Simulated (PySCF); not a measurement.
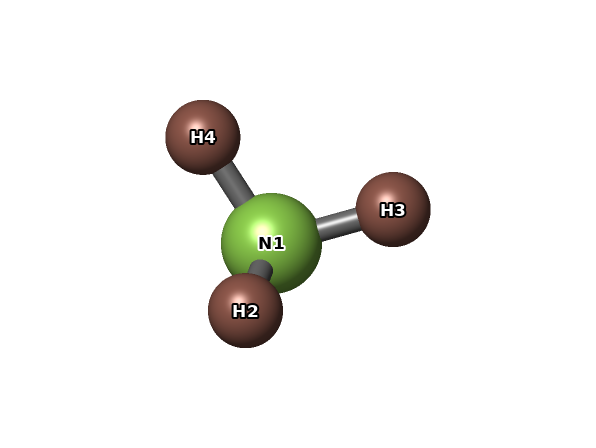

The thickness of each stick grows with its Mayer bond order. The geometry was computed by an optimisation with PBE0/def2-TZVP. Computed with PBE0/def2-TZVP (PySCF 2.14.0).

List the Mayer bond orders of N1–H2 (one bond of each equivalent set).

```csv
bond,Mayer order,length (Å)
N1–H2,0.94,1.013
```

Time and hardware: the PySCF run behind this (4 atoms in its input) took 4.1 s (wall time) on 2 threads of Arm Neoverse V2. The host was shared with other jobs, which can slow a run.
